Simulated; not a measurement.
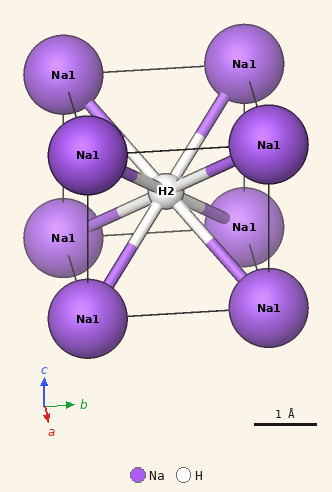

Figure 1. The structure as given in the input (ball-and-stick view of the cell of the calculation, seen at an oblique angle; atoms are numbered from 1 in the order of the input). An atom can appear more than once, as a periodic image. Near neighbours in the periodic cell (some may lie outside the picture): Na has 8 H at 2.57 Å; H has 8 Na at 2.57 Å.

NaH: single-point calculation

System: NaH (2 atoms in the cell).
Method: DFT, PBE, plane waves, PAW.

## Input file
```yaml
crystal:
  lattice:
    - [2.964159861, 0.0, 0.0]
    - [0.0, 2.964159861, 0.0]
    - [0.0, 0.0, 2.964159861]
  atoms:
    - { symbol: Na, position: [0.0, 0.0, 0.0] }
    - { symbol: H, position: [0.5, 0.5, 0.5] }
kpoints:
  mp_grid: { grid: [12, 12, 12] }
  band_path:
    path:
      - [0.0, 0.0, 0.0]
      - [0.0, 0.5, 0.0]
      - [0.5, 0.5, 0.0]
      - [0.0, 0.0, 0.0]
      - [0.5, 0.5, 0.5]
      - [0.0, 0.5, 0.0]
      - [0.5, 0.5, 0.5]
      - [0.5, 0.5, 0.0]
    npoints: 8
scf:
  occupations: { method: fermi_dirac, width: 0.08 }
  max_iter: 80
hamiltonian:
  xc: pbe
  pseudopotentials: { kind: paw }
output:
  forces: true
  stress: true
  eigenvalues: true
  populations: true
basis:
  ecutwfc: "520 ev"
```

Run on 1 thread of Arm Neoverse V2, 112 GiB of memory available, shared host.

Launch command:
```bash
dft run input.yaml --threads 1 --pin off --max-ram 2048MiB --backend cpu --events-out ev --progress --plain --runs-dir out
```

## What the program printed
```
Error: YAML parse error: error: line 34 column 12: unknown unit factor `ev` — a unit is read by its exact case: `eV` is a unit here, `ev` is not
  --> <input>:34:12
   |
32 |   populations: true
33 | basis:
34 |   ecutwfc: "520 ev"
   |            ^ unknown unit factor `ev` — a unit is read by its exact case: `eV` is a unit here, `ev` is not
```

## What the run reported

| quantity | value |
| --- | --- |
| outcome | refused by the program |
| space group (tolerance 0.01 Å) | Pm-3m (221) |

## Diagnosis

The input was spoiled on purpose: a cutoff in the wrong unit (`basis.ecutwfc`). The program refused the input: “YAML parse error: error: line 34 column 12: unknown unit factor `ev` — a unit is read by its exact case: `eV` is a unit here, `ev` is not --> <input>:34:12 | 32 | populations: true 33 | basis: 34 | ecutwfc: "520 ev" | ^ unknown unit factor `ev` — a unit is read by its exact case: `eV` is a unit here, `ev` is not”

Cost: the run behind this (2 atoms in its input) lasted 0.02 s of wall time on one thread of Arm Neoverse V2. The machine was shared, and the program was a development build.
